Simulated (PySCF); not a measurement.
C4H7FO2Si (SMILES C#C[Si](F)(OC)OC)

The calculation's input:

```
{"job": {"kind": "nmr", "xc": "PBE0", "basis": "pcSseg-1"}, "charge": 0, "multiplicity": 1}
C     -1.341351     2.861320     0.578716
C     -0.773418     1.903949     0.128916
Si     0.011572     0.391029    -0.573433
F     -0.257183     0.398635    -2.171058
O      1.570676     0.538116    -0.238313
C      2.648204    -0.343596    -0.406087
O     -0.542961    -1.017549    -0.011373
C     -1.827553    -1.571557    -0.103826
H     -1.819054     3.712535     0.970545
H      3.510708     0.094459     0.096637
H      2.872535    -0.473245    -1.466640
H      2.424445    -1.316522     0.033220
H     -1.775809    -2.590201     0.281060
H     -2.171319    -1.587742    -1.139545
H     -2.533906    -0.991642     0.493615
```

Launched as:

```sh
OMP_NUM_THREADS=1 python probes_run.py task.json out
```

Geometry: GFN2-xTB.

Theory: PySCF, PBE0/pcSseg-1, SCF density, gas phase, non-relativistic.

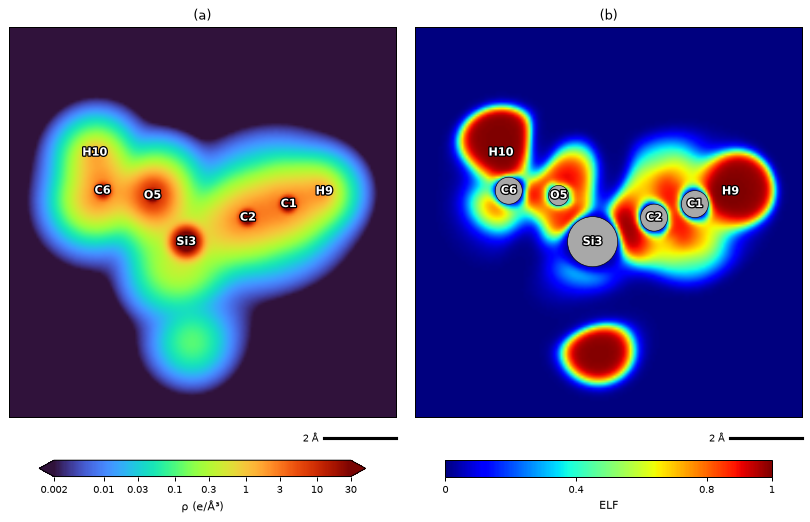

Figure 1. (a) electron density; (b) ELF on the plane of atoms C2, Si3 and O5. Grey discs cover the atomic cores in the ELF map.

Q: What do the fields say about this system?

A: The plane passes through C, Si, O and H nuclei. C–C (1.20 Å): ρ is about 2.8 e/Å³ halfway; the ELF peaks at about 0.85 between the atoms (a multiple bond). C–O (1.40 Å): ρ is about 2 e/Å³ halfway, with its minimum of 1.7 e/Å³ about 0.5 Å from C; the ELF peaks at about 0.90 between the atoms; a polar covalent bond. Si–O (1.60 Å): the density is about 1.2 e/Å³ at the midpoint; the ELF peaks at about 0.85 between the atoms: a polar covalent bond. C–Si (1.84 Å): ρ is about 0.97 e/Å³ halfway; the ELF peaks at about 1 between the atoms (a covalent bond). C–H (1.05 Å): ρ is about 2.1 e/Å³ halfway; the ELF climbs to about 1 towards the hydrogen, as it does in any bond to H (a covalent bond by its length). The ELF also peaks beside O5, away from the bonds: lone-pair regions.

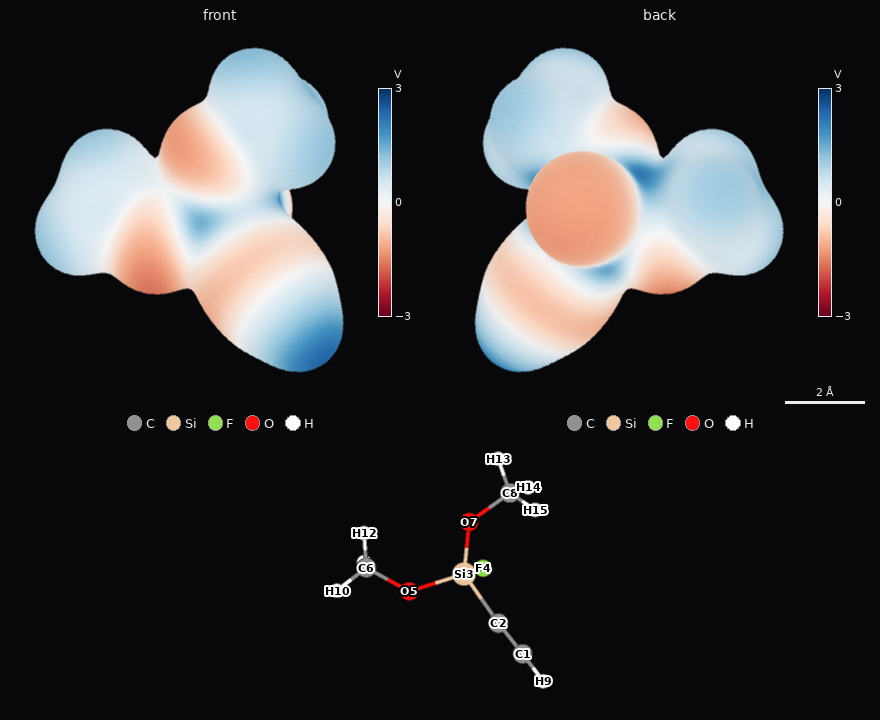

Figure 2. The electrostatic potential painted on the density surface at 0.004 e/bohr³, seen from the front and from behind; red is negative and blue positive. The bare structure is drawn below in the same view.

Q: Describe the electrostatic potential map.

A: The most negative region (about −1.5 V) lies over O5, the most positive (about +2.3 V) over Si3 and H9. O5 is a likely acceptor of a hydrogen bond.

Q: How polar is the molecule by this calculation?

A: Its dipole moment is 1.57 D.

The PBE0/pcSseg-1 NMR shielding run behind this (15 atoms in its input) took 55 s on one thread of Arm Neoverse N1, with a peak memory of 0.81 GiB. The host was shared, so the time is rough.
